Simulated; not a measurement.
**Ge2WN4 (MoSi2N4-type monolayer): band gap by G0W0 on HSE06**

How far does one-shot GW move the HSE06 gap of Ge2WN4 (MoSi2N4-type monolayer)?

Program: the unnamed code. Level of theory: HSE06, then G0W0 on it, plane waves, PAW. Results are calculated unless marked as measured.

## (1) The starting structure

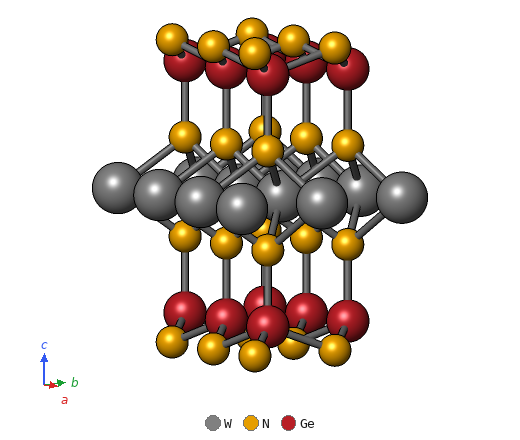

Start, viewed from the side, with the c axis up; tungsten grey, nitrogen orange, germanium red. 3×2×1 cells are drawn. Bonds to atoms that aren't drawn are left out. Some periodic images of atoms are drawn too.

The cell holds 7 atoms: 1 W, 4 N and 2 Ge. Cell: a = 3.023 Å, b = 3.023 Å, c = 38.000 Å, α = 90.0°, β = 90.0°, γ = 120.0°. Vacuum lies along c.

The structure was relaxed with PBE. The runs that relaxed it are not among those shown. Spin-orbit coupling is left out unless a step names it. The Coulomb interaction is cut off across the vacuum.

## (2) HSE06 levels on the mesh and at the corners of the zone

The screened hybrid is the usual rung above semilocal functionals: a quarter of exact exchange, cut off beyond a few ångström.

This step: DFT, HSE06, plane waves, PAW; PAW set soft_1.

Input file input.yaml:

```yaml
crystal:
  lattice:
    - [3.0225679901, 0.0, 0.0]
    - [-1.511283995, 2.6176206641, 0.0]
    - [0.0, 0.0, 38.0]
  atoms:
    - { symbol: W, position: [0.0, 0.0, 0.5] }
    - { symbol: "N", position: [0.3333333333, 0.6666666667, 0.5320268673] }
    - { symbol: "N", position: [0.3333333333, 0.6666666667, 0.4679731327] }
    - { symbol: Ge, position: [0.3333333333, 0.6666666667, 0.5814330809] }
    - { symbol: Ge, position: [0.3333333333, 0.6666666667, 0.4185669191] }
    - { symbol: "N", position: [0.6666666667, 0.3333333333, 0.5976206751] }
    - { symbol: "N", position: [0.6666666667, 0.3333333333, 0.4023793249] }
  periodic: [true, true, false]
kpoints:
  mp_grid: { grid: [6, 6, 1] }
  band_path:
    path:
      - [0.0, 0.0, 0.0]
      - [0.5, 0.0, 0.0]
      - [0.3333333333, 0.3333333333, 0.0]
      - [0.0333333333, 0.0333333333, 0.0]
    npoints: 1
hamiltonian:
  xc: hse06
  pseudopotentials: { kind: paw, paw: { folder: soft_1 } }
scf:
  occupations: { method: fixed }
  n_extra_bands: 6
  convergence: { dr2_threshold: 1.0e-10 }
output:
  eigenvalues: true
  write_density: true
  write_potential: true
  elf: true
  volumetric_format: npy
```

Launch:

```bash
$ dft run input.yaml --threads 4 --pin off --max-ram 17510MiB --backend cpu --events-out ev --progress --plain --runs-dir out
```

Numbers of over 12 decimals in the logs are rounded to 6 here.

Output:

```text
scf.n_extra_bands = 6 over 31 filled bands (N_el = 62.0): the run solves 37 bands
Engine: dft, aarch64-unknown-linux-gnu
Pseudopotentials: kind: paw
Pseudopotential: W, paw, valence charge 14, recommended cutoff 420 eV (normal), soft_1/W.paw
Pseudopotential: N, paw, valence charge 5, recommended cutoff 420 eV (normal), soft_1/N.paw
Pseudopotential: Ge, paw, valence charge 14, recommended cutoff 420 eV (normal), soft_1/Ge.paw
Functional definition: HSE06
  parameter a = 0.25
  parameter omega = 0.11/bohr
  exchange = pbe_x - a*pbe_x_sr(omega) + a*exact_x_sr(omega)
  correlation = pbe_c
davidson cushion auto → on  (no smearing: the cushion is to keep the highest requested band from converging to the state above it; pin scf.eigensolver.cushion to override)
Crystal: 7 atoms, lattice volume = 300.654 Å³
Basis set: ecut = 420 eV, 5767 PW (Γ)
Bands: 37, of which v1, the nominal top of the filled ones, is band 31 counted from 1 (30 counted from 0)
Symmetry: 12 space group operations
Space group: P-6m2 (ITA 187), of the structure as read, at distance tolerance 6.7e-5 Å
k-points: 7 of 36 (time reversal used)
Non-local potential: W, projectors of the file, l = 0: 3, l = 1: 2, l = 2: 2, l = 3: 1
Non-local potential: N, projectors of the file, l = 0: 2, l = 1: 2, l = 2: 1
Non-local potential: Ge, projectors of the file, l = 0: 2, l = 1: 2, l = 2: 3, l = 3: 1
PAW form: soft (Blöchl's): semilocal exchange-correlation on the pseudo side does not see the compensation charge
PAW frozen core: W, regenerated for the run's functional, and the local potential with it (the file was generated under x = pbe(κ = 0.804, μ = 0.219515), c = pbe(β = 0.066725))
PAW frozen core: N, regenerated for the run's functional, and the local potential with it (the file was generated under x = pbe(κ = 0.804, μ = 0.219515), c = pbe(β = 0.066725))
PAW frozen core: Ge, regenerated for the run's functional, and the local potential with it (the file was generated under x = pbe(κ = 0.804, μ = 0.219515), c = pbe(β = 0.066725))
PAW one-centre angular grid: W, 590 points (default); XC on 64 Gauss nodes
PAW one-centre angular grid: N, 110 points (default); XC on 64 Gauss nodes
PAW one-centre angular grid: Ge, 590 points (default); XC on 64 Gauss nodes
Initial density: superposition of atomic densities (neutral atoms: chi_scale 0, normalization atom)
Initial wavefunctions: pseudopotential atomic-orbital guess
Functional: x = pbe(κ = 0.804, μ = 0.219515), c = pbe(β = 0.066725), warm-up for x = pbe(κ = 0.804, μ = 0.219515) + 0.25 (exact − pbe) at short range (hse, ω = 0.207870 Å⁻¹), c = pbe(β = 0.066725); HSE06 as pw.x's `hse` composes it (authors' and Libxc's form: `xc: wpbeh`)
iter 1 solved again at ethr=4.34e-2 eV; its pass at ethr=1.00e-1 eV (dr2=2.69e1 eV) is discarded
SCF iter   1: F=—  HF=-20520.435670 eV  |F-HF|=—  |Δ(HF+E_count)|=         —  Δρ=8.85e-2  dr2=2.68e1  ethr=4.34e-2  ⟨swp⟩=2.0  Hψ=1382  notcnv=0
preconditioner: auto → none  [insulator: Δε(μ)=1.370 eV  Ē_g=17.778 eV  n_scr=24 (ndim 8)  ℏωp=15.7 eV  f_vac=0.715]
SCF iter   2: F=—  HF=-20517.233160 eV  |F-HF|=—  |Δ(HF+E_count)|=    3.20e0  Δρ=7.31e-2  dr2=2.57e1  ethr=4.32e-2  ⟨swp⟩=3.7  Hψ=715  notcnv=0
SCF iter   3: F=—  HF=-20514.535881 eV  |F-HF|=—  |Δ(HF+E_count)|=    2.70e0  Δρ=2.56e-2  dr2=9.57e0  ethr=4.15e-2  ⟨swp⟩=3.3  Hψ=635  notcnv=0
iter 4 solved again at ethr=9.15e-4 eV; its pass at ethr=1.54e-2 eV (dr2=5.67e-1 eV) is discarded
SCF iter   4: F=—  HF=-20513.444492 eV  |F-HF|=—  |Δ(HF+E_count)|=    1.09e0  Δρ=1.49e-2  dr2=5.43e-1  ethr=9.15e-4  ⟨swp⟩=3.7  Hψ=1204  notcnv=0
SCF iter   5: F=—  HF=-20513.414939 eV  |F-HF|=—  |Δ(HF+E_count)|=   2.96e-2  Δρ=7.67e-3  dr2=1.52e-1  ethr=8.76e-4  ⟨swp⟩=3.0  Hψ=628  notcnv=0
SCF iter   6: F=—  HF=-20513.404003 eV  |F-HF|=—  |Δ(HF+E_count)|=   1.09e-2  Δρ=2.23e-3  dr2=2.57e-2  ethr=2.45e-4  ⟨swp⟩=3.6  Hψ=627  notcnv=0
SCF iter   7: F=—  HF=-20513.398530 eV  |F-HF|=—  |Δ(HF+E_count)|=   5.47e-3  Δρ=8.46e-4  dr2=2.98e-3  ethr=4.14e-5  ⟨swp⟩=3.1  Hψ=618  notcnv=0  defer=1
SCF iter   8: F=—  HF=-20513.397925 eV  |F-HF|=—  |Δ(HF+E_count)|=   6.06e-4  Δρ=3.07e-4  dr2=4.14e-4  ethr=4.81e-6  ⟨swp⟩=4.1  Hψ=766  notcnv=0
[...]
SCF 1 stopped early in 10 iterations: F = -20513.397818 eV  dr2 = 2.55e-6
  greatest PAW one-centre occupation: 0.999 electrons in one spin orbital (limit 2), on the W atom at site 0 (counted from 0), in its partial waves of l = 0
Initial density: handed on by an earlier stage of this run
Initial wavefunctions: those handed on with the density
Functional: x = pbe(κ = 0.804, μ = 0.219515) + 0.25 (exact − pbe) at short range (hse, ω = 0.207870 Å⁻¹), c = pbe(β = 0.066725); HSE06 as pw.x's `hse` composes it (authors' and Libxc's form: `xc: wpbeh`)
Exchange kernel: α = 0.2500, screened, ω = 0.2079 Å⁻¹, Wigner–Seitz truncation, v(0) = 1042.9523 eV·Å³, q-mesh 6×6×1, nearest image of the exchange supercell L = 18.14 Å, pair-density grid 15×15×180, without the augmentation charges, whose exchange is taken in its separable form by FFT convolution over the k-point mesh (sized by the pseudopotential files, 18×18×256 at the most), smooth part of the exact exchange by density-matrix convolution
Frozen-core exchange: fock
[...]
preconditioner: auto → none  [insulator: Δε(μ)=1.686 eV  Ē_g=20.646 eV  n_scr=24 (ndim 8)  ℏωp=15.7 eV  f_vac=0.724]
[...]
SCF 2 stopped early in 6 iterations: F = -20515.649748 eV  dr2 = 8.05e-6
  greatest PAW one-centre occupation: 1.000 electrons in one spin orbital (limit 2), on the W atom at site 0 (counted from 0), in its partial waves of l = 0
hybrid outer 1: dexx = +2.907e-2 eV, tail = 1.64e-4 eV
Exchange kernel: α = 0.2500, screened, ω = 0.2079 Å⁻¹, Wigner–Seitz truncation, v(0) = 1042.9523 eV·Å³, q-mesh 6×6×1, nearest image of the exchange supercell L = 18.14 Å, pair-density grid 15×15×180, without the augmentation charges, whose exchange is taken in its separable form by FFT convolution over the k-point mesh (sized by the pseudopotential files, 18×18×256 at the most), smooth part of the exact exchange by density-matrix convolution
Frozen-core exchange: fock
[...]
preconditioner: auto → none  [insulator: Δε(μ)=1.638 eV  Ē_g=20.519 eV  n_scr=24 (ndim 8)  ℏωp=15.7 eV  f_vac=0.724]
SCF iter   2: F=—  HF=-20515.649635 eV  |F-HF|=—  |Δ(HF+E_count)|=   2.02e-6  Δρ=1.44e-5  dr2=5.68e-7  ethr=3.65e-9  ⟨swp⟩=5.1  Hψ=1036  notcnv=0
SCF iter   3: F=—  HF=-20515.649635 eV  |F-HF|=—  |Δ(HF+E_count)|=   1.86e-7  Δρ=4.66e-6  dr2=2.90e-7  ethr=6.47e-10  ⟨swp⟩=3.9  Hψ=776  notcnv=0
SCF iter   4: F=—  HF=-20515.649636 eV  |F-HF|=—  |Δ(HF+E_count)|=   1.39e-6  Δρ=4.82e-6  dr2=7.68e-8  ethr=1.79e-10  ⟨swp⟩=6.1  Hψ=960  notcnv=0  defer=3
SCF iter   5: F=—  HF=-20515.649636 eV  |F-HF|=—  |Δ(HF+E_count)|=   2.70e-8  Δρ=1.58e-6  dr2=2.70e-8  ethr=1.13e-10  ⟨swp⟩=4.0  Hψ=718  notcnv=0
SCF iter   6: F=—  HF=-20515.649636 eV  |F-HF|=—  |Δ(HF+E_count)|=   3.69e-9  Δρ=1.15e-6  dr2=1.65e-8  ethr=3.29e-11  ⟨swp⟩=4.1  Hψ=699  notcnv=0
SCF iter   7: F=—  HF=-20515.649636 eV  |F-HF|=—  |Δ(HF+E_count)|=   4.11e-8  Δρ=1.13e-6  dr2=4.04e-9  ethr=1.72e-11  ⟨swp⟩=5.6  Hψ=820  notcnv=0  defer=8
iter 8 solved again at ethr=1.00e-12 eV; its pass at ethr=5.64e-12 eV (dr2=1.37e-10 eV) is discarded
SCF iter   8: F=—  HF=-20515.649636 eV  |F-HF|=—  |Δ(HF+E_count)|=   1.16e-9  Δρ=3.24e-7  dr2=5.31e-10  ethr=1.55e-12 (applied; sched 1.00e-12)  ⟨swp⟩=2.1  Hψ=1277  notcnv=0
SCF iter   9: F=—  HF=-20515.649636 eV  |F-HF|=—  |Δ(HF+E_count)|=   2.66e-9  Δρ=3.33e-7  dr2=4.95e-10  ethr=2.26e-12 (applied; sched 1.00e-12)  ⟨swp⟩=7.1  Hψ=759  notcnv=0
SCF iter  10: F=-20515.649636 eV  HF=-20515.649636 eV  |F-HF|=8.73e-11  |Δ(HF+E_count)|=  9.46e-11  Δρ=3.46e-8  dr2=1.83e-11  ethr=1.70e-12 (applied; sched 1.00e-12)  ⟨swp⟩=3.0  Hψ=611  notcnv=0
SCF 3 converged in 10 iterations: F = -20515.649636 eV  dr2 = 1.83e-11
hybrid outer 2: dexx = +1.743e-6 eV, tail = 3.67e-8 eV, Δε = 3.23e-3 eV (about 7.36e-5 eV left of the loop's levels)
the search or the solves at the SCF's close seem to have found levels that the self-consistency loop had missed (the run counts 1). By its estimate they hold under 1e-12 electrons; where the run keeps them, the occupations were computed again with them
NSCF: frozen V_eff on 4 k-points
WARN: The output density's exchange-correlation potential varies sharply where the density is thin. Do not read a vacuum level from v_tot or v_xc, or from such a field of the output density. On a cell that repeats whose density bears no net charge and no dipole along the vacuum's axis use v_es (v_loc + v_h of the components); under efield.dipole_correction with no amplitude use v_es + v_field, which holds any externa [...]
hybrid SCF converged: 2 outer / 16 inner (+10 warm-up), last move |dexx| = 1.74e-6 eV, tail = 3.67e-8 eV
Stability not checked: this state was not tested for a lower state beside it, because the functional holds exact exchange (a hybrid, or Hartree-Fock), whose exchange loop this test does not read (fock_operator; see scf.lower_state_search)
Free energy (F): -20515.649636 eV
Frozen-core exchange: fock
Harris-Foulkes:  -20515.649636 eV  (|F-HF|=8.73e-11)
Internal energy: -20515.649636 eV  (E = F + TS)
E sigma→0 (E₀):  -20515.649636 eV
Fermi energy:    -5.678467 eV
--- Per-component energies (eV) ---
  E_band       = -1627.035797
  E_kinetic    = 1115.806715
  E_local      = -289208.939831  (includes V_loc(G=0)·N_el)
  E_nonlocal   = 557.576206
  E_hartree    = 143776.516878
  E_xc         = -517.212324
  E_vxc        = -525.679575  (∫ρ·V_xc dr)
  E_exx        = -204.371625  (= α·E_x^exact, valence–valence)
  E_paw        = -13050.729338  (= ΣΔE_a)
  E_vpaw       = -710.093054  (= ΣTr[D̂ρ^β])
  E_aug_tail   = 0.003534  (compensation charges beyond the density's cutoff)
  E_ewald      = 137019.442809
  E_core_change = -3.742660  (= ΣΔE_core)
  E_smearing   = -0.000000  (= −TS)
  E_closure    = 0.000000  (closes the sum)
  Σ components = -20515.649636   (vs F -20515.649636, Δ=-2.18e-11)
--- Band table (eV; the first three rows and the last of 7) ---
  k-point 0: bands = [... 27 lower, -9.0116, -9.0116, -8.3331, -5.6785, -3.0714, -2.9729, -2.0388, -2.0388, ... 2 higher]
  k-point 1: bands = [... 27 lower, -9.6006, -9.4669, -8.2753, -6.2448, -2.9034, -2.2824, -2.1053, -1.2065, ... 2 higher]
  k-point 2: bands = [... 27 lower, -9.6452, -9.3091, -8.5317, -7.2347, -2.4017, -2.1814, -1.9916, -1.3780, ... 2 higher]
  k-point 6: bands = [... 27 lower, -9.5303, -9.1539, -8.9525, -6.3404, -4.0403, -1.2075, -0.2017, 0.2079, ... 2 higher]
  the weakly bound empty levels are not read free of the cell's end (exact_exchange)
```

Run time: 1.7 min. Hardware: 4 threads of Arm Neoverse V1, shared host; peak memory 4.2 GiB; 6.3 min of CPU time.

In the SCF lines HF is the Harris–Foulkes energy and dr2 the Hartree energy of the density residual, in eV; the loop may stop once dr2 is under the threshold and the program's other checks hold. Hψ counts applications of the Hamiltonian.

Numbers from this step:

* gap: 1.638 eV
* valence top at: Γ
* conduction bottom at: K
* least direct gap: 2.300 eV
* cell height: 38 Å
* thickness between outer atoms: 7.419 Å
* ionisation potential (top face): 5.678 eV
* electron affinity (top face): 4.040 eV
* exact-exchange fraction: 0.25

The gap is indirect, with the least direct gap 0.66 eV higher.

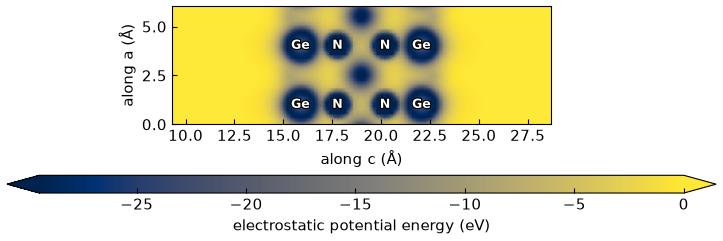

Electrostatic potential energy in the ca plane at fractional y = 0.667, with atoms of N and Ge within 0.2 Å of it. With pseudopotentials it is smooth inside the atoms' cores, unlike the true potential. The far vacuum is left out of the map.

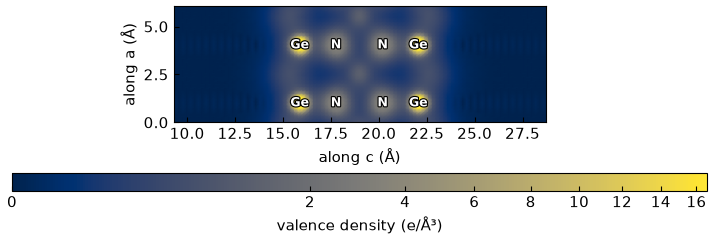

Valence density in the ca plane at fractional y = 0.667, with atoms of N and Ge within 0.2 Å of it. It is the smooth field of the valence electrons, not physical close to the nuclei. The colour scale is stretched toward low values. The far vacuum is left out of the map.

(Continued in part 2 of 2.)

[Paths, hosts, dates, memory and timing lines, banners, echoed tables and standing remarks are left out of the program output.]

[Logs are printed without paths, hosts, clocks, repeated set-up lines and the standing remarks that a program may print on its own settings, such as how far it seeks lower states.]

[Runs of the session that timed out or met a known fault of the program may be left out.]

[Cells called generated may have been cut or substituted from an entry of the Crystallography Open Database or the Materials Project.]

[Hosts, paths, dates, database ids (printed as entryN), source tags and the programs' standing remarks are cut or masked in the printed files.]
